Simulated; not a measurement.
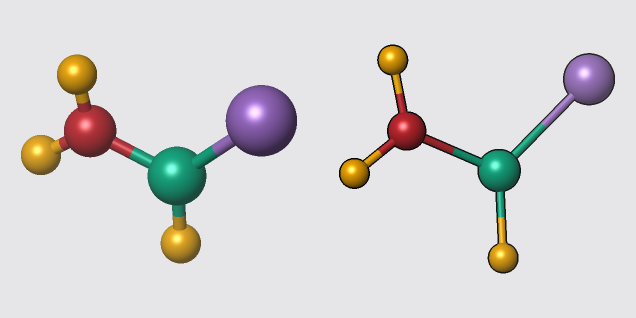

The same structure drawn twice, from different directions. Colours: oxygen red, boron teal, bromine purple, hydrogen orange.

The species has charge +1 and is a spin singlet. The geometry was computed by an optimisation with PBE0-D4/def2-TZVP. No frequency run is at hand to confirm it as a minimum.

Q: Which formula does it have?

A: BBrH3O(+), 6 atoms: 1 boron, 1 bromine, 3 hydrogen and 1 oxygen.

Q: Write the SMILES.

A: [OH2+]BBr

Q: How many bonds of each kind are drawn?

A: 2 O–H, 1 B–O, 1 B–Br, 1 B–H.

The PBE0-D4/def2-TZVP relaxation behind this (6 atoms in its input) took 16 s (wall time) on 2 threads of Arm Neoverse V2. The host was shared with other jobs. The program was a development build.
